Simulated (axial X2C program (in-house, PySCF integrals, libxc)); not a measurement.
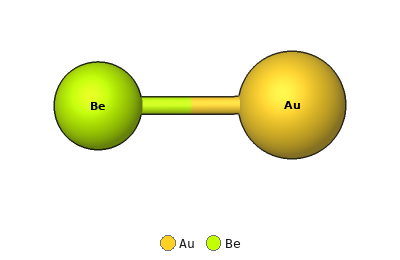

Fig. 1: The molecule at the reference distance of 2.058 Å.

# Run report: AuBe, relativistic diatomic calculation

AuBe, single determinant with Ω = 1/2. Computed at this level: HF, two-component X2C with atomic mean-field Coulomb and Gaunt terms, Au dyall-cv3z, Be dyall-cv3z (cores contracted) (axial X2C program (in-house, PySCF integrals, libxc)).

**The input**
```
{"zs": [79, 4], "q": 0, "bas": ["dyall-cv3z", "dyall-cv3z"], "levels": ["PBE0", "HF", "PW91"], "cc": true, "r0": 2.26, "thr": -2.0, "nmax": 90, "npts": 10, "nst": 2, "ntry": 6}
```

The line is the task of a batch: nuclear charges, charge, bases, the levels to run, a first guess of the distance and further settings. This report covers HF with spin-orbit coupling. The log is that of the reference distance 2.058 Å.

Hardware: 1 thread of INTEL XEON PLATINUM @ 2.10GHz (Emerald Rapids), 24 GiB of memory available, shared host.

Launched within a batch (the task file carries these settings):
```bash
python <driver script> task.json out
```

**Output**
```
two-component X2C + atomic mean field  HF
basis functions 232  fitting functions 1101  grid points 5076
iter        total energy     max residual
   1     -19025.995147281     1.11e+00
   2     -19026.033915860     1.85e-02
   3     -19026.035584377     1.25e-01
   4     -19026.037386945     2.04e-02
   5     -19026.037546545     1.93e-03
   6     -19026.037594690     5.13e-03
   7     -19026.037605891     1.66e-03
   8     -19026.037612691     7.96e-04
   9     -19026.037618251     1.79e-03
  10     -19026.037620032     8.88e-04
  11     -19026.037620877     7.91e-05
  12     -19026.037621086     2.34e-04
  13     -19026.037621206     1.56e-04
  14     -19026.037621260     2.34e-05
  15     -19026.037621281     3.62e-05
  16     -19026.037621288     3.13e-05
  17     -19026.037621290     8.72e-06
  18     -19026.037621291     3.08e-06
  19     -19026.037621291     3.78e-06
  20     -19026.037621291     1.36e-06
converged
one-electron -26231.60213201  Coulomb 7508.86521738  exact exchange -366.87811048  xc functional 0.00000000  nuclear repulsion 81.25364366  atomic mean-field constant -17.67623983
correlated 13  virtual 267  natural virtual 90  E(MP2) -0.454177969  MP2 remainder -0.022931980
iter   CCSD correlation   residual
   1     -0.383551086   1.65e-01
   2     -0.397309827   6.57e-02
   3     -0.400412491   2.88e-02
   4     -0.400421067   1.12e-02
   5     -0.400626714   5.03e-03
   6     -0.400686157   1.78e-03
   7     -0.400679996   7.36e-04
   8     -0.400688174   2.71e-04
   9     -0.400684939   1.28e-04
  10     -0.400686953   4.34e-05
  11     -0.400686014   1.73e-05
  12     -0.400686161   6.59e-06
  13     -0.400686156   2.94e-06
(T) -0.02109235045216448  T1 0.0394  D1 0.1118  max T2 0.061
```

**The points of the curve**

```
R (Å)    E (hartree)  dipole (D; origin at the first atom, positive when the second is positive)  highest filled (eV)  lowest empty (eV)
1.935  −19026.030183                                                                       −1.06                −7.18               0.39
1.996  −19026.034908                                                                       −1.00                −7.21               0.38
2.058  −19026.037621                                                                       −0.91                −7.24               0.36
2.130  −19026.038809                                                                       −0.80                −7.26               0.33
2.202  −19026.038373                                                                       −0.66                −7.27               0.30
```

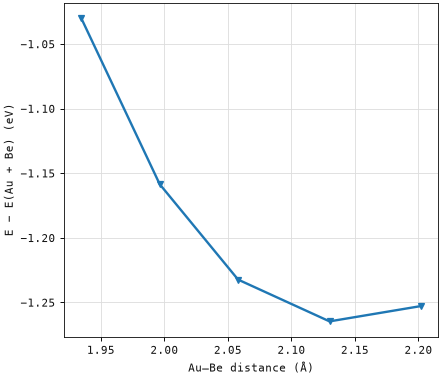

Fig. 2: Energy at 5 bond lengths, for one set of occupations held fixed; the line joins the points. The lowest point is at 2.13 Å; the points are too few or too rough near it for spectroscopic constants. The lowest point lies 1.26 eV below Au + Be.

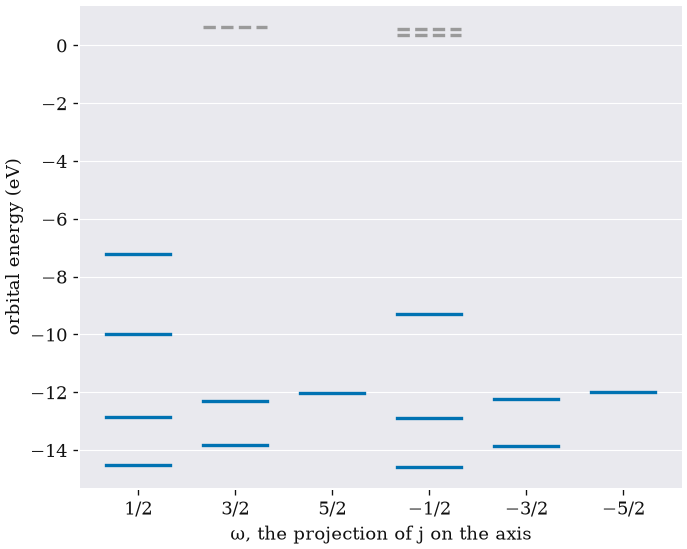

Fig. 3: Orbital energies near the frontier at 2.06 Å, filled (solid) and empty (dashed). The highest filled spinor (1/2; 57 % Be p, 24 % Au s) lies at −7.24 eV, the lowest empty one (−1/2; 56 % Au p, 28 % Be p) at 0.36 eV.

**Summary**

- outcome: converged
- wall time: 16 s
- peak memory: 0.87 GiB

**Notes**

Hartree–Fock lacks correlation, so it usually binds too weakly. Limits: 5 of the 10 points asked for were kept.
